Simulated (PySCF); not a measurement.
# C$_{5}$H$_{12}$OSi: what the fields show

```xyz
19

C     2.5629   -0.2256    0.2759
C     1.3763   -0.4183   -0.6615
C     0.1545    0.3772   -0.2213
C    -1.0511    0.2355   -1.1841
Si   -2.2122   -0.2484    0.2535
O    -3.3719    0.8044    0.7018
C    -0.4974   -0.1329    1.0882
H     2.8605    0.8208    0.3015
H     2.3069   -0.5319    1.2874
H     3.4140   -0.8161   -0.0563
H     1.1126   -1.4784   -0.7064
H     1.6614   -0.1037   -1.6695
H     0.4400    1.4281   -0.1208
H    -1.2723    1.1450   -1.7406
H    -0.8842   -0.5498   -1.9182
H    -2.9621   -1.4921    0.2343
H    -3.1884    1.7351    0.8046
H    -0.3789    0.5497    1.9284
H    -0.0804   -1.0893    1.3958
```

Geometry: GFN2-xTB.

Method: CAM-B3LYP/def2-SVPD, SCF density, gas phase (PySCF).

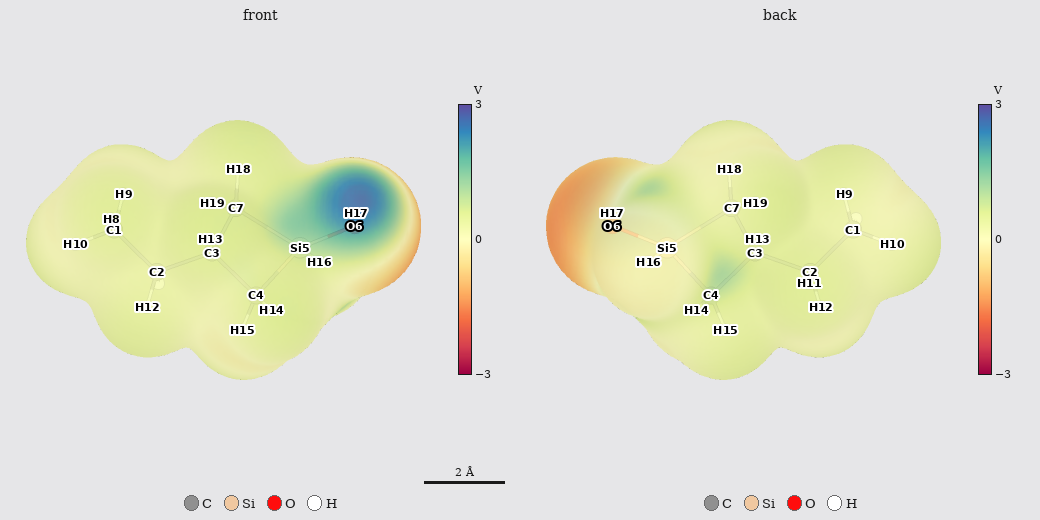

Figure 1. The electrostatic potential painted on the density surface at 0.002 e/bohr³, seen from the front and from behind; red is negative and blue positive.

Where is the surface potential most negative and most positive?

Answer. The most negative region (about −1.4 V) lies over O6, the most positive (about +2.5 V) over H17. O6 is a likely acceptor of a hydrogen bond.

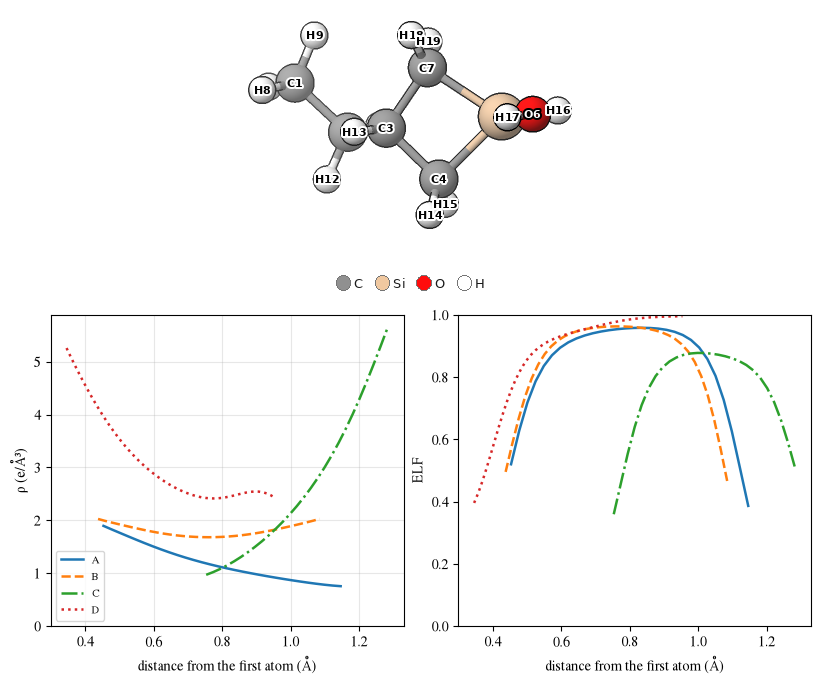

Figure 2. Total electron density and ELF along straight lines between neighbouring atoms. The curves leave out the atomic cores. The structure is drawn too.

Which curve belongs to which contact (C–C, C–Si, O–H and Si–O)? The first atom named is at distance zero.

Answer. Curve A: C–Si (1.91 Å): ρ at the midpoint is about 0.92 e/Å³; the ELF peaks at about 0.95 between the atoms: localised, covalent bonding. Curve B: C–C (1.52 Å): ρ at the midpoint is about 1.7 e/Å³; the ELF peaks at about 0.95 between the atoms; localised, covalent bonding. Curve C: Si–O (1.63 Å): ρ at the midpoint is about 1.1 e/Å³; the ELF peaks at about 0.90 between the atoms; a shared but strongly polarised pair. Curve D: O–H (0.95 Å): ρ is about 3.7 e/Å³ halfway; the ELF climbs to about 1 towards the hydrogen, as it does in any bond to H (an ordinary covalent bond to hydrogen).

Run time: the TDDFT CAM-B3LYP/def2-SVPD run behind this (19 atoms in its input) needed 2.1 min of wall time on one thread of Arm Neoverse N1, with a peak memory of 1.1 GiB. The host was shared, so the time is rough.
